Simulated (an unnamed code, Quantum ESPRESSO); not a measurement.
# 1T-PtSe2, 2 layers, AA stacking against a metal electrode: the electrode's level over the Fermi level at a withheld member of a series

Method. Quantum ESPRESSO 7.5, PBE, GBRV ultrasoft. The slab is relaxed neutral under PBE-D3(BJ), then held. ESM with bc3: vacuum below and a metal electrode about 6 Å above the top atoms. Fermi-Dirac smearing of 0.004 Ry and a dense mesh. Charges are set per cell from the starting area. The series steps the charge of the slab (positive: electrons removed).

| charge of the slab | electrode's level over the Fermi level (eV) |
| --- | --- |
| 1 ×10¹³ e/cm² | 5.638 |
| 2 ×10¹³ e/cm² | 6.581 |
| 3 ×10¹³ e/cm² | 7.525 |
| 4.5 ×10¹³ e/cm² | 8.942 |
| 7 ×10¹³ e/cm² | 11.315 |
| 8 ×10¹³ e/cm² | 12.269 |

To predict: What is the electrode's level over the Fermi level at 6 ×10¹³ e/cm²?

By hand: The rows at 4.5 ×10¹³ e/cm² and 7 ×10¹³ e/cm² give a slope of (11.315 − (8.942))/(7 − (4.5)) = 0.9492, so a straight line gives 10.366 eV. A parabola through these and the row at 3 ×10¹³ e/cm² gives 10.364 eV.

What the calculation gave: 10.364 eV. The line misses by +0.002 and the parabola by 0.000 eV. Both misses are under 5 % of the step from the nearer row.

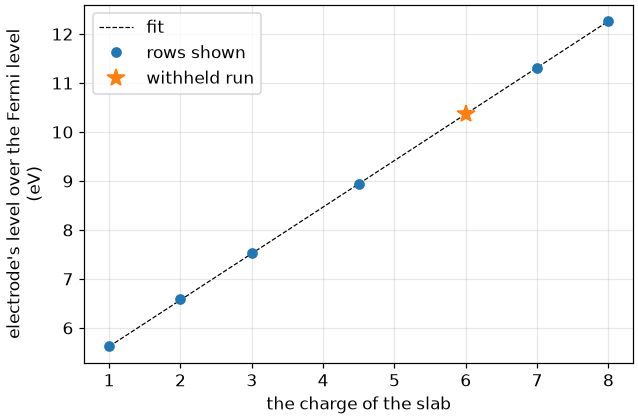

The rows shown, the fit and the withheld run.

**Limits.** Vacuum fills the gap; ions don't answer the charge; added electrons can spill towards the electrode at the most negative charges. Members without a usable value, or on the other side of zero field or charge, are not listed.

Measured cost of this study's runs, whether or not they are used above (Quantum ESPRESSO's pw.x, SCF, PBE, PtSe2, 6 atoms, k-mesh 24×24×1, cutoff 40 Ry): 10 runs, 6 to 8.7 min each, on 4 MPI ranks of Arm Neoverse V1, shared host.
